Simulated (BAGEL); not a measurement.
**C2H3F2Si (SMILES [H]/[C]=C\[SiH](F)F): UHF/6-31G(d) (density fitting with qzvpp-jkfit, spherical functions)**

Aim: the energy change on altering one bond length of C2H3F2Si at UHF/6-31G* (density fitting with qzvpp-jkfit, spherical functions), from 2 runs. 

Program for the calculation: BAGEL 1.2.2.

**1. The structure to begin with**

C2H3F2Si: 8 atoms, total charge 0, spin state doublet. As SMILES, `[H]/[C]=C\[SiH](F)F`. The shape is that of a PBE0-D4/def2-TZVP optimisation. This is one conformer, not always the lowest.

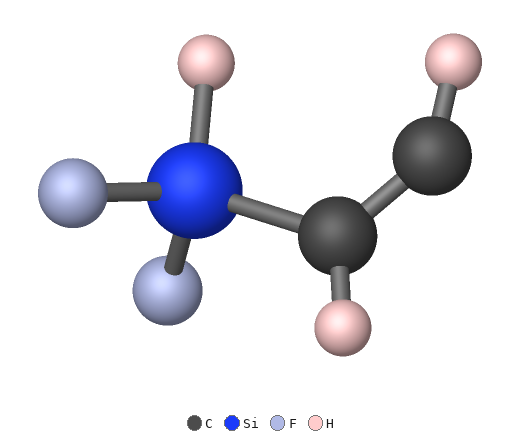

The structure, seen from a chosen angle (carbon dark grey, silicon blue, fluorine light blue, hydrogen pink).

**2. A single-point energy at UHF/6-31G(d) (density fitting with qzvpp-jkfit, spherical functions)**

Contents of job.json:

```json
{ "bagel": [

{
  "title": "molecule",
  "basis": "6-31gs.json",
  "df_basis": "qzvpp-jkfit",
  "angstrom": true,
  "geometry": [
    { "atom": "C", "xyz": [       0.855200,       0.475100,       1.494400 ] },
    { "atom": "C", "xyz": [       0.948700,       0.119800,       0.241900 ] },
    { "atom": "Si", "xyz": [      -0.602400,      -0.240700,      -0.691900 ] },
    { "atom": "F", "xyz": [      -0.572000,      -1.723000,      -1.260300 ] },
    { "atom": "F", "xyz": [      -0.719900,       0.713400,      -1.955600 ] },
    { "atom": "H", "xyz": [       0.063700,       0.635800,       2.215100 ] },
    { "atom": "H", "xyz": [       1.921500,       0.036900,      -0.245900 ] },
    { "atom": "H", "xyz": [      -1.802600,      -0.074200,       0.146400 ] }
  ]
},

{ "title": "uhf", "nopen": 1 },

{ "title": "print", "file": "orbitals.molden", "orbitals": true }

]}
```

The basis set 6-31G* is read from a file made from the Basis Set Exchange's data (not shown).

Run with:

```console
$ BAGEL_NUM_THREADS=1 BAGEL job.json > job.out
```

Log:

```text
* using 1 threads per process

  ===============================================================
  ===============================================================

  *** Geometry ***

  { "atom" : "C", "xyz" : [      1.616094,      0.897809,      2.824007 ] },
  { "atom" : "C", "xyz" : [      1.792783,      0.226389,      0.457125 ] },
  { "atom" : "Si", "xyz" : [     -1.138371,     -0.454857,     -1.307502 ] },
  { "atom" : "F", "xyz" : [     -1.080923,     -3.255998,     -2.381622 ] },
  { "atom" : "F", "xyz" : [     -1.360414,      1.348131,     -3.695548 ] },
  { "atom" : "H", "xyz" : [      0.120376,      1.201488,      4.185932 ] },
  { "atom" : "H", "xyz" : [      3.631109,      0.069731,     -0.464684 ] },
  { "atom" : "H", "xyz" : [     -3.406420,     -0.140218,      0.276656 ] },

  Number of auxiliary basis functions:      486

  Since a DF basis is specified, we compute 2- and 3-index integrals:
    o Being stored without compression. Storage requirement is 0.025 GB

  Number of basis functions:       80
  Number of electrons      :       47

    * METHOD: MOLECULE                             0.24

  *** Open-shell HF ***

  === Nuclear Repulsion ===
   221.9496659392

      * DIIS with orbital gradients will be used.

  === UHF iteration (6-31gs.json) ===
      0       -565.06723819          0.04312450           0.12
      1       -565.24517006          0.02568159           0.12
      2       -565.29820987          0.01517409           0.12
      3       -565.32580544          0.00154657           0.12
      4       -565.32753293          0.00068228           0.12
      5       -565.32820097          0.00027044           0.12
      6       -565.32886811          0.00013139           0.12
      7       -565.32930129          0.00008343           0.12
      8       -565.32976180          0.00006998           0.12
      9       -565.33043259          0.00006554           0.12
     10       -565.33057861          0.00006344           0.12
     11       -565.33119390          0.00005085           0.12
     12       -565.33123653          0.00001455           0.12
     13       -565.33127070          0.00000480           0.12
     14       -565.33127129          0.00000236           0.12
     15       -565.33127145          0.00000147           0.12
     16       -565.33127150          0.00000054           0.11
     17       -565.33127151          0.00000030           0.11
     18       -565.33127151          0.00000016           0.11
     19       -565.33127151          0.00000003           0.12
     20       -565.33127151          0.00000001           0.12
    * SCF iteration converged.

    * S^2 (UHF) is 0.9385

    * Permanent dipole moment:
           (   -0.069624,    -0.231273,    -0.793844) a.u.

    * METHOD: UHF                                  2.58

    * METHOD: PRINT                                0.01

  ===============================================================
```

Wall time 3.3 s (1 thread of Intel Xeon Platinum 8488C (Sapphire Rapids), shared host); peak memory 0.12 GiB.

**3. The distorted shape**

Contents of calc.json:

```json
{ "bagel": [

{
  "title": "molecule",
  "basis": "6-31gs.json",
  "df_basis": "qzvpp-jkfit",
  "angstrom": "true",
  "geometry": [
    { "atom": "C", "xyz": [    0.839999,    1.216296,    1.778618 ] },
    { "atom": "C", "xyz": [    0.933499,    0.860996,    0.526118 ] },
    { "atom": "Si", "xyz": [   -0.617601,    0.500496,   -0.407682 ] },
    { "atom": "F", "xyz": [   -0.572000,   -1.723000,   -1.260300 ] },
    { "atom": "F", "xyz": [   -0.735101,    1.454596,   -1.671382 ] },
    { "atom": "H", "xyz": [    0.048499,    1.376996,    2.499318 ] },
    { "atom": "H", "xyz": [    1.906299,    0.778096,    0.038318 ] },
    { "atom": "H", "xyz": [   -1.817801,    0.666996,    0.430618 ] }
  ]
},
{
  "title": "uhf",
  "nopen": 1
},
{
  "title": "print",
  "file": "orbitals.molden",
  "orbitals": "true"
}

]}
```

The basis set 6-31G* is read from a file made from the Basis Set Exchange's data (not shown).

Run with:

```console
$ BAGEL_NUM_THREADS=1 BAGEL calc.json > calc.out
```

Log:

```text
* using 1 threads per process

  ===============================================================
  ===============================================================

  *** Geometry ***

  { "atom" : "C", "xyz" : [      1.587368,      2.298466,      3.361101 ] },
  { "atom" : "C", "xyz" : [      1.764057,      1.627047,      0.994219 ] },
  { "atom" : "Si", "xyz" : [     -1.167097,      0.945800,     -0.770407 ] },
  { "atom" : "F", "xyz" : [     -1.080923,     -3.255998,     -2.381622 ] },
  { "atom" : "F", "xyz" : [     -1.389140,      2.748788,     -3.158454 ] },
  { "atom" : "H", "xyz" : [      0.091650,      2.602145,      4.723027 ] },
  { "atom" : "H", "xyz" : [      3.602383,      1.470388,      0.072411 ] },
  { "atom" : "H", "xyz" : [     -3.435146,      1.260440,      0.813750 ] },

  Number of auxiliary basis functions:      486

  Since a DF basis is specified, we compute 2- and 3-index integrals:
    o Being stored without compression. Storage requirement is 0.025 GB

  Number of basis functions:       80
  Number of electrons      :       47

    * METHOD: MOLECULE                             0.24

  *** Open-shell HF ***

  === Nuclear Repulsion ===
   200.6194232072

      * DIIS with orbital gradients will be used.

  === UHF iteration (6-31gs.json) ===
      0       -564.80563615          0.04671182           0.12
      1       -564.97150296          0.03801929           0.12
      2       -565.07327378          0.02702138           0.12
      3       -565.17746934          0.00206482           0.12
      4       -565.17994319          0.00104730           0.12
      5       -565.18089848          0.00044506           0.12
      6       -565.18156998          0.00017485           0.12
      7       -565.18208487          0.00010821           0.11
      8       -565.18255200          0.00008045           0.11
      9       -565.18314680          0.00007578           0.11
     10       -565.18345314          0.00007136           0.12
     11       -565.18382908          0.00006304           0.12
     12       -565.18425090          0.00003670           0.12
     13       -565.18423837          0.00001865           0.12
     14       -565.18426245          0.00001625           0.12
     15       -565.18426418          0.00000757           0.12
     16       -565.18426721          0.00000536           0.12
     17       -565.18426872          0.00000468           0.12
     18       -565.18427068          0.00000473           0.12
     19       -565.18427044          0.00000474           0.12
     20       -565.18427127          0.00000469           0.12
     21       -565.18427248          0.00000465           0.12
     22       -565.18428074          0.00000500           0.11
     23       -565.18427756          0.00000515           0.12
     24       -565.18428604          0.00000470           0.12
     25       -565.18430174          0.00001362           0.12
     26       -565.18429794          0.00001243           0.12
     27       -565.18429861          0.00001550           0.11
     28       -565.18430279          0.00001430           0.11
     29       -565.18430638          0.00000307           0.11
     30       -565.18430822          0.00000294           0.11
     31       -565.18431246          0.00000501           0.11
     32       -565.18431655          0.00000825           0.11
     33       -565.18431651          0.00000556           0.11
     34       -565.18431765          0.00000615           0.12
     35       -565.18431810          0.00000149           0.12
     36       -565.18431812          0.00000104           0.11
     37       -565.18431816          0.00000044           0.12
     38       -565.18431820          0.00000046           0.12
     39       -565.18431827          0.00000039           0.11
     40       -565.18431829          0.00000018           0.12
     41       -565.18431829          0.00000010           0.12
     42       -565.18431829          0.00000008           0.11
     43       -565.18431829          0.00000008           0.12
     44       -565.18431829          0.00000006           0.12
     45       -565.18431829          0.00000002           0.12
     46       -565.18431829          0.00000001           0.12
     47       -565.18431829          0.00000001           0.12
    * SCF iteration converged.

    * S^2 (UHF) is 0.9669

    * Permanent dipole moment:
           (   -0.141360,    -1.651259,    -1.513055) a.u.

    * METHOD: UHF                                  5.69

    * METHOD: PRINT                                0.01

  ===============================================================
```

Wall time 6.3 s (1 thread of Intel Xeon Platinum 8488C (Sapphire Rapids), shared host); peak memory 0.11 GiB.

**4. Outcome**

Level: UHF/6-31G* (density fitting with qzvpp-jkfit, spherical functions).

| quantity | value |
| --- | --- |
| first shape: total energy | -565.33127 Eh |
| first shape: dipole moment | 2.11 D |
| first shape: ⟨S²⟩ | 0.939 |
| distorted shape: total energy | -565.18432 Eh |
| distorted shape: dipole moment | 5.70 D |
| distorted shape: ⟨S²⟩ | 0.967 |
| energy change with the Si3–F4 bond stretched from 1.588 to 2.382 Å | 3.999 eV |

With the Si3–F4 bond stretched from 1.588 to 2.382 Å the energy rises by 4.00 eV (92 kcal/mol). The first shape isn't relaxed at this level, so the change isn't measured from a minimum. ⟨S²⟩ (first shape) is 0.94 where a pure doublet has 0.75: the reference is spin-contaminated. ⟨S²⟩ (distorted shape) is 0.97 where a pure doublet has 0.75: the reference is spin-contaminated.
